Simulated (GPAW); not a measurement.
# Eigenchannels: Sb chain with one P atom in line

The transmission of a Sb chain with one P atom in line is taken apart here into eigenchannels, independent ways through the junction (PBE in GPAW, DZP basis). They are numbered by size at each energy, so that one number can stand for different waves at different energies. The atoms stand where they were built, without relaxation. Spin–orbit coupling is left out. Both spins are treated alike.

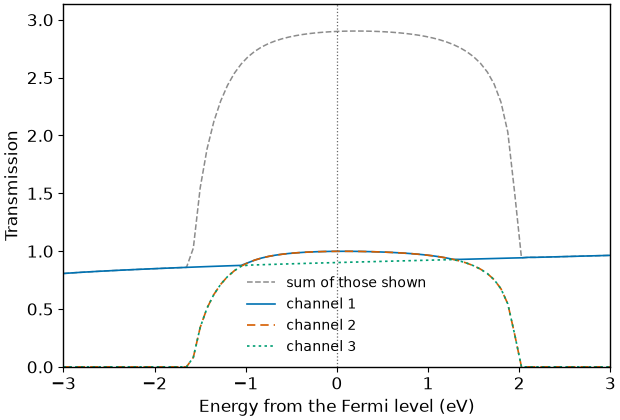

At the Fermi level channel 1, channel 2 and channel 3 pass 1.00, 1.00 and 0.90 of an electron wave for each spin. In this window channel 2 passes more than a tenth only between −1.50 and 1.95 eV. The leads are straight, evenly spaced chains, which a free chain of such atoms needn't be.

Unless a measurement is named, the values are calculated.

Measured cost: 25 s on 1 thread of Arm Neoverse V1, shared host (GPAW, transmission, PBE, LCAO, Sb8P, 9 atoms, k-mesh 1×1×3, basis dzp, transverse mesh 1×1).
